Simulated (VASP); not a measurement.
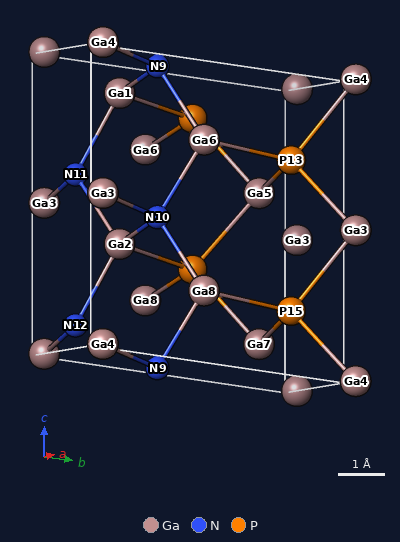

Figure 1. The structure (ball-and-stick view of the cell of the calculation, seen at an oblique angle; atoms are numbered from 1 in the order of the input). Near neighbours in the crystal (not all of them lie inside the picture): Ga has 3 N at 1.96 to 2.05 Å and 1 P at 2.33 Å; Ga has 2 N at 1.99 to 2.05 Å and 2 P at 2.29 to 2.34 Å; Ga has 1 N at 1.95 Å and 3 P at 2.29 to 2.31 Å; N has 4 Ga at 1.95 to 2.05 Å; P has 4 Ga at 2.29 to 2.34 Å.

## Run report: Ga$_{2}$PN, band-structure run (part 1 of 3)

Ga$_{2}$PN (P1, 16 atoms in the cell), computed with Kohn-Sham DFT of a periodic cell, PBEsol, VASP PAW PBE potentials, recommended, no spin polarisation (VASP 6.6.1).

**OSZICAR**
```
N       E                     dE             d eps       ncg     rms          rms(c)
DAV:   1     0.180572269941E+04    0.18057E+04   -0.59916E+04  1584   0.273E+03
DAV:   2     0.357764898765E+03   -0.14480E+04   -0.13685E+04  1408   0.809E+02
DAV:   3    -0.477835831537E+02   -0.40555E+03   -0.37830E+03  1720   0.255E+02
DAV:   4    -0.938046901038E+02   -0.46021E+02   -0.44840E+02  1648   0.858E+01
DAV:   5    -0.976514796384E+02   -0.38468E+01   -0.38165E+01  2104   0.248E+01    0.172E+01
DAV:   6    -0.890903214843E+02    0.85612E+01   -0.29390E+01  2320   0.406E+01    0.842E+00
DAV:   7    -0.892542123079E+02   -0.16389E+00   -0.69097E+00  1544   0.117E+01    0.530E+00
DAV:   8    -0.891457517553E+02    0.10846E+00   -0.16781E+00  1968   0.138E+01    0.227E+00
DAV:   9    -0.890825904509E+02    0.63161E-01   -0.42715E-01  1832   0.711E+00    0.800E-01
DAV:  10    -0.890948332914E+02   -0.12243E-01   -0.13834E-01  1784   0.312E+00    0.396E-01
[... 180 further cycles ...]
DAV:   2     0.645967689435E+03   -0.59299E+04      704
DAV:   3    -0.924712794352E+03   -0.15707E+04      840
DAV:   4    -0.109951016799E+04   -0.17480E+03      800
DAV:   5    -0.111538577596E+04   -0.15876E+02     1048
DAV:   6    -0.111562322183E+04   -0.23745E+00      928
DAV:   7    -0.111563516573E+04   -0.11944E-01     1048
DAV:   8    -0.111563542098E+04   -0.25524E-03      904
DAV:   9    -0.111563543753E+04   -0.16554E-04      720
DAV:  10    -0.111563543870E+04   -0.11664E-05      520
DAV:  11    -0.111563543903E+04   -0.33384E-06      560
```

**Parts of OUTCAR**
```
EDIFF = 1E-6
   ENCUT = 520
   GGA = PS
   ISIF = 2
   ISMEAR = 0
   LASPH = T
   LREAL = F
   NELM = 100
   PREC = Accurate

 ion  position               nearest neighbor table
   1  0.522  0.224  0.880-   9 1.96  11 2.05  12 2.05  14 2.33
   2  0.522  0.224  0.380-  10 1.96  12 2.05  11 2.05  16 2.33
   3  0.039  0.038  0.509-  11 1.99  10 2.00  13 2.29  15 2.29
   4  0.039  0.038  0.009-  12 1.99   9 2.00  15 2.29  13 2.29
   5  0.477  0.786  0.619-  11 1.95  16 2.29  14 2.29  13 2.31
   6  0.960  0.457  0.740-  10 2.04   9 2.05  14 2.30  13 2.34
   7  0.477  0.786  0.119-  12 1.95  14 2.29  16 2.29  15 2.31
   8  0.960  0.457  0.240-   9 2.04  10 2.05  16 2.30  15 2.34
   9  0.867  0.294  0.967-   1 1.96   4 2.00   8 2.04   6 2.05
  10  0.867  0.294  0.467-   2 1.96   3 2.00   6 2.04   8 2.05
  11  0.389  0.081  0.597-   5 1.95   3 1.99   1 2.05   2 2.05
  12  0.389  0.081  0.097-   7 1.95   4 1.99   2 2.05   1 2.05
  13  0.882  0.820  0.720-   3 2.29   4 2.29   5 2.31   6 2.34
  14  0.364  0.550  0.841-   7 2.29   5 2.29   6 2.30   1 2.33
  15  0.882  0.820  0.220-   4 2.29   3 2.29   7 2.31   8 2.34
  16  0.364  0.550  0.341-   5 2.29   7 2.29   8 2.30   2 2.33

  LATTYP: Found a triclinic cell.
 ALAT       =     6.0508294796
 B/A-ratio  =     1.1656815505
 C/A-ratio  =     1.0052685861
 COS(alpha) =     0.0006483619
 COS(beta)  =     0.1799057909
 COS(gamma) =     0.2930076239

  Lattice vectors:

 A1 = (   2.4270083952,   4.9648182858,   2.4642944284)
 A2 = (   0.0013437256,   4.9915834921,  -4.9833424203)
 A3 = (  -4.9437245544,   2.5072704169,   2.5045017225)

Analysis of symmetry for initial positions (statically):
=====================================================================
 Subroutine PRICEL returns following result:

  LATTYP: Found a triclinic cell.
 ALAT       =     6.0508294796
 B/A-ratio  =     0.5828407753
 C/A-ratio  =     1.0052685861
 COS(alpha) =     0.0006483619
 COS(beta)  =     0.1799057909
 COS(gamma) =     0.2930076239

  Lattice vectors:

 A1 = (   2.4270083952,   4.9648182858,   2.4642944284)
 A2 = (   0.0006718628,   2.4957917460,  -2.4916712102)
 A3 = (  -4.9437245544,   2.5072704169,   2.5045017225)

   2 primitive cells build up your supercell.

 Routine SETGRP: Setting up the symmetry group for a
 triclinic supercell.

 Subroutine GETGRP returns: Found  1 space group operations
 (whereof  1 operations were pure point group operations)
 out of a pool of  2 trial point group operations.

The static configuration has the point symmetry C_1 .

Analysis of symmetry for dynamics (positions and initial velocities):
=====================================================================
 Subroutine PRICEL returns following result:

  LATTYP: Found a triclinic cell.
 ALAT       =     6.0508294796
 B/A-ratio  =     0.5828407753
 C/A-ratio  =     1.0052685861
 COS(alpha) =     0.0006483619
 COS(beta)  =     0.1799057909
 COS(gamma) =     0.2930076239

  Lattice vectors:

 A1 = (   2.4270083952,   4.9648182858,   2.4642944284)
 A2 = (   0.0006718628,   2.4957917460,  -2.4916712102)
 A3 = (  -4.9437245544,   2.5072704169,   2.5045017225)

   2 primitive cells build up your supercell.

 Routine SETGRP: Setting up the symmetry group for a
 triclinic supercell.

 Subroutine GETGRP returns: Found  1 space group operations
 (whereof  1 operations were pure point group operations)
 out of a pool of  2 trial point group operations.

The dynamic configuration has the point symmetry C_1 .

 Subroutine INISYM returns: Found  1 space group operations
 (whereof  1 operations are pure point group operations),
 and found     2 'primitive' translations

----------------------------------------------------------------------------------------

                                     Primitive cell

  volume of cell :     121.8916

  direct lattice vectors                    reciprocal lattice vectors
     2.427008395  4.964818286  2.464294428     0.102533803  0.101044326  0.101239073
     0.000671863  2.495791746 -2.491671210    -0.051322191  0.149815419 -0.251287727
    -4.943724554  2.507270417  2.504501722    -0.151946993  0.049625759  0.049666855

  length of vectors
     6.050829480  3.526670145  6.082708796     0.175990018  0.297025502  0.167383993

  position of ions in fractional coordinates (direct lattice)
     0.478283348  0.760922961  0.224245542
     0.961000786  0.018964779  0.038412666
     0.522840137  0.238841891  0.786395282
     0.039534215  0.480443803  0.456542847
     0.133207830  0.933740926  0.293910337
     0.610956128  0.194682418  0.080975721
     0.118462347  0.439930192  0.819633717
     0.635715210  0.682473030  0.549883889

  ion indices of the primitive-cell ions
   primitive index   ion index
                 1           1
                 2           4
                 3           7
                 4           6
                 5           9
                 6          12
                 7          13
                 8          14

----------------------------------------------------------------------------------------

 KPOINTS: k-points

Automatic generation of k-mesh.
 Grid dimensions read from file:
 generate k-points for:    2    2    2

 Generating k-lattice:

  Cartesian coordinates                     Fractional coordinates (reciprocal lattice)
    -0.051266902 -0.050522163 -0.050619536     0.500000000  0.000000000 -0.000000000
    -0.075973497  0.024812879  0.024833427    -0.000000000  0.500000000  0.000000000
    -0.012830548  0.037453855 -0.062821932     0.000000000  0.000000000  0.500000000

  Length of vectors
     0.087995009  0.083691996  0.074256375

  Shift w.r.t. Gamma in fractional coordinates (k-lattice)
     0.000000000  0.000000000  0.000000000

 Subroutine IBZKPT returns following result:
 ===========================================

 Found      8 irreducible k-points:

 Following reciprocal coordinates:
            Coordinates               Weight
  0.000000  0.000000  0.000000      1.000000
  0.500000  0.000000  0.000000      1.000000
  0.000000  0.500000  0.000000      1.000000
  0.500000  0.500000  0.000000      1.000000
  0.000000 -0.000000  0.500000      1.000000
  0.500000  0.000000  0.500000      1.000000
  0.000000  0.500000  0.500000      1.000000
  0.500000  0.500000  0.500000      1.000000
   k-points           NKPTS =      8   k-points in BZ     NKDIM =      8   number of bands    NBANDS=     88
   number of dos      NEDOS =    301   number of ions     NIONS =     16
   total plane-waves  NPLWV = 124416
   dimension x,y,z NGX =    48 NGY =   48 NGZ =   54
   dimension x,y,z NGXF=    96 NGYF=   96 NGZF=  108
   ions per type =               8   4   4
   NGX,Y,Z   is equivalent  to a cutoff of  13.19, 13.12, 12.73 a.u.
   NGXF,Y,Z  is equivalent  to a cutoff of  26.38, 26.24, 25.46 a.u.
 SYSTEM =  unknown system
   PREC   = accura    normal or accurate (medium, high low for compatibility)
   ISTART =      0    job   : 0-new  1-cont  2-samecut
   ICHARG =      2    charge: 1-file 2-atom 10-const
   ISPIN  =      1    spin polarized calculation?
   LNONCOLLINEAR =      F non collinear calculations
   LSORBIT =      F    spin-orbit coupling
   LASPH  =      T    aspherical Exc in radial PAW
   ENCUT  =  520.0 eV  38.22 Ry    6.18 a.u.  11.25 11.31 13.11*2*pi/ulx,y,z
   NELM   =    100;   NELMIN=  2; NELMDL= -5     # of ELM steps
   EDIFF  = 0.1E-05   stopping-criterion for ELM
   LREAL  =      F    real-space projection
   EDIFFG = 0.1E-04   stopping-criterion for IOM
   NSW    =      0    number of steps for IOM
   IBRION =     -1    ionic relax: 0-MD 1-quasi-New 2-CG
   NFREE  =      0    steps in history (QN), initial steepest desc. (CG)
   ISIF   =      2    stress and relaxation
   ISYM   =      2    0-nonsym 1-usesym 2-fastsym
   POTIM  = 0.5000    time-step for ionic-motion
   TEBEG  =    0.0;   TEEND  =   0.0 temperature during run
   PSTRESS=    0.0 pullay stress
   NELECT =     144.0000    total number of electrons
   NUPDOWN=      -1.0000    fix difference up-down
   EMIN   =  10.00;   EMAX   =-10.00  energy-range for DOS
   EFERMI =   0.00;   METHOD = LEGACY
   ISMEAR =     0;   SIGMA  =   0.02  broadening in eV -4-tet -1-fermi 0-gaus
   EFERMI_NEDOS =   21; number of points for ismear=-14 and -15
   IALGO  =     38    algorithm
   IMIX   =      4    mixing-type and parameters
     AMIX     =   0.40;   BMIX     =  1.00
     AMIX_MAG =   1.60;   BMIX_MAG =  1.00
  volume/ion in A,a.u.               =      15.24       102.82
  Fermi-wavevector in a.u.,A,eV,Ry     =   1.373603  2.595732 25.671254  1.886784
  Thomas-Fermi vector in A             =   2.499105
   LORBIT       =      0    0 simple, 1 ext, 2 COOP (PROOUT), +10 PAW based schemes
   GGA     = PS    functional components
   LHFCALC =     F    Hartree Fock is set to
   AEXX    =    0.0000 exact exchange contribution
   IVDW    =     0    specifies the selected vdW correction
   LEPSILON=     F    determine dielectric tensor
   LRPA    =     F    only Hartree local field effects (RPA)
 non-spin polarized calculation
 Gauss-broadening in eV      SIGMA  =   0.02
  energy-cutoff  :      520.00
  volume of cell :      243.78
 maximum number of plane-waves:      6588
 NGX is ok and might be reduce to    48
   NGX = 23   NGY = 23   NGZ = 27

 number of electron     144.0000018 magnetization

 Free energy of the ion-electron system (eV)
  ---------------------------------------------------
  ext. energy  EPLUGINS =         0.00000000
  ---------------------------------------------------
  free energy    TOTEN  =       -89.09660368 eV

  energy without entropy =      -89.09660368  energy(sigma->0) =      -89.09660368

 E-fermi :   5.9637     XC(G=0): -10.9610     alpha+bet :-12.2460

 val. band max:        5.8078051422   @ k =   0.5000   0.0000   0.0000
 cond. band min:       6.1256663523   @ k =   0.0000   0.0000   0.0000
 fundamental gap:      0.3178612102
 Fermi energy:         5.9636721081

 k-point     1 :       0.0000    0.0000    0.0000
  band No.  band energies     occupation
      1     -10.5081      2.00000
      2     -10.2623      2.00000
      3     -10.2111      2.00000
      4     -10.1683      2.00000
      5      -9.1763      2.00000
      6      -9.1741      2.00000
      7      -9.1029      2.00000
      8      -9.0981      2.00000
      9      -9.0948      2.00000
     10      -9.0499      2.00000
     11      -9.0486      2.00000
     12      -9.0369      2.00000
     13      -9.0307      2.00000
     14      -9.0190      2.00000
     15      -9.0172      2.00000
     16      -8.9940      2.00000
     17      -8.9918      2.00000
     18      -8.9709      2.00000
     19      -8.9592      2.00000
     20      -8.9538      2.00000
     21      -8.9374      2.00000
     22      -8.9215      2.00000
     23      -8.9144      2.00000
     24      -8.9129      2.00000
     25      -8.9088      2.00000
     26      -8.9057      2.00000
     27      -8.8798      2.00000
     28      -8.8696      2.00000
     29      -8.8660      2.00000
     30      -8.8381      2.00000
     31      -8.8285      2.00000
     32      -8.8242      2.00000
     33      -8.7986      2.00000
     34      -8.7917      2.00000
     35      -8.7810      2.00000
     36      -8.7760      2.00000
     37      -8.7661      2.00000
     38      -8.7613      2.00000
     39      -8.7473      2.00000
     40      -8.7312      2.00000
     41      -8.6513      2.00000
     42      -7.5972      2.00000
     43      -7.4774      2.00000
     44      -7.3797      2.00000
     45      -5.6947      2.00000
     46      -4.9755      2.00000
     47      -4.6741      2.00000
     48      -3.9968      2.00000
     49      -1.9979      2.00000
     50      -1.3872      2.00000
     51      -1.0628      2.00000
     52      -0.9794      2.00000
     53      -0.8310      2.00000
     54      -0.7638      2.00000
     55      -0.3933      2.00000
     56       0.9487      2.00000
     57       1.1692      2.00000
     58       1.6468      2.00000
     59       1.8518      2.00000
     60       2.0933      2.00000
     61       2.1424      2.00000
     62       2.2197      2.00000
     63       2.2265      2.00000
     64       2.5053      2.00000
     65       2.5599      2.00000
     66       3.1869      2.00000
     67       3.9229      2.00000
     68       4.1409      2.00000
     69       4.9551      2.00000
     70       4.9708      2.00000
     71       5.0331      2.00000
     72       5.7933      2.00000
     73       6.1257      0.00000
     74       6.9940      0.00000
     75       8.7442      0.00000
     76       9.1046      0.00000
     77       9.1610      0.00000
     78       9.2302      0.00000
     79       9.4462      0.00000
     80       9.6329      0.00000
     81       9.8382      0.00000
     82      10.2511      0.00000
     83      10.3577      0.00000
```

The PBEsol band structure behind this (16 atoms in its input) took 7.1 min (wall time) on 8 MPI ranks of Intel Xeon Platinum 8488C (Sapphire Rapids). Command: `mpirun -np 8 vasp_std > vasp.out`. The host was shared with other jobs, which can slow a run.
